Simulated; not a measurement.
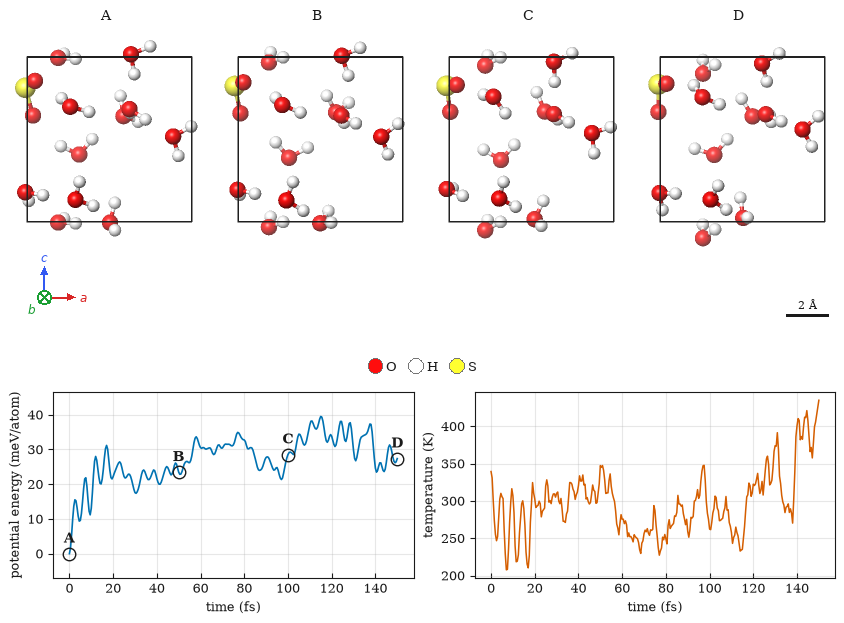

Molecular dynamics of a periodic cell with 10 H2O + 1 SO2 at 0.834 g/cm³, 150 fs long. Frames (A at 0 fs, B at 50 fs, C at 100 fs, D at 150 fs) and the history of the run. A ball-and-stick model of the simulation cell, seen along the b axis.

Theory: DFT PBE-D3(BJ), scalar-relativistic, plane waves, PAW. Run with plane-wave cutoff 420 eV; k-point mesh 1 × 1 × 1; Fermi-Dirac smearing 0.02 eV; low-accuracy preset; Langevin thermostat (NVT); set temperature 350 K; time step 0.5 fs; friction 0.02 per fs.

> What happens in this trajectory?

The mean temperature in the second half is 308 K (standard deviation 49 K). The potential energy in the second half lies on average 30.7 meV per atom above the first frame. Root-mean-square distances from the starting positions over the second half, with the common drift of all atoms taken out: H 0.42 Å, O 0.38 Å, S 0.16 Å. The heavy atoms stay within a fraction of a molecule's size of their starting places; so short a run doesn't tell a liquid from a solid.

Limits of the set-up: the program's low-accuracy preset was used; the periodic images lie only 7.9 Å apart, so the values are limited by the cell's size.

Cost: 6.8 min on 1 thread of AMD EPYC 9R14 (Zen 4) (shared host), peak memory 0.61 GiB.
